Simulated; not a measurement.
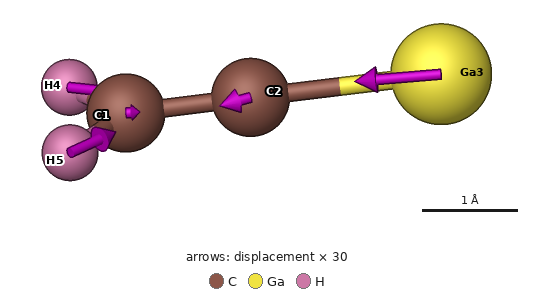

This is a relaxation of C₂H₂Ga (multiplicity 2). The starting structure is drawn; purple arrows show the displacements, magnified 30 times. The two geometries are superimposed by the best rigid fit.

A ball-and-stick model, seen from a free direction.

Method: UKS PBE0-D4/def2-TZVP. Settings: force threshold 0.005 eV/Å; at most 200 steps.

**What happened in the run?**

The atom that moves furthest after the best rigid fit is Ga3 (0.031 Å). Largest moves by element: Ga 0.031 Å, H 0.024 Å, C 0.012 Å. Some distances before and after: C2–Ga3 2.024 → 2.004 Å, C1–H4 1.112 → 1.093 Å, C1–C2 1.324 → 1.307 Å. After 4 accepted moves (5 points after the start) the energy has fallen by 0.53 kcal/mol. The largest force component goes from 0.79 to 0.0008 eV/Å. The line search rejected the trial step at point 4 of the run, counted from 0.

Run time: a run of the PBE0-D4/def2-TZVP calculation behind this (5 atoms in its input) took 27 s of wall time on 2 threads of Arm Neoverse V1. The host was shared, so the time is rough. The program was a development build.
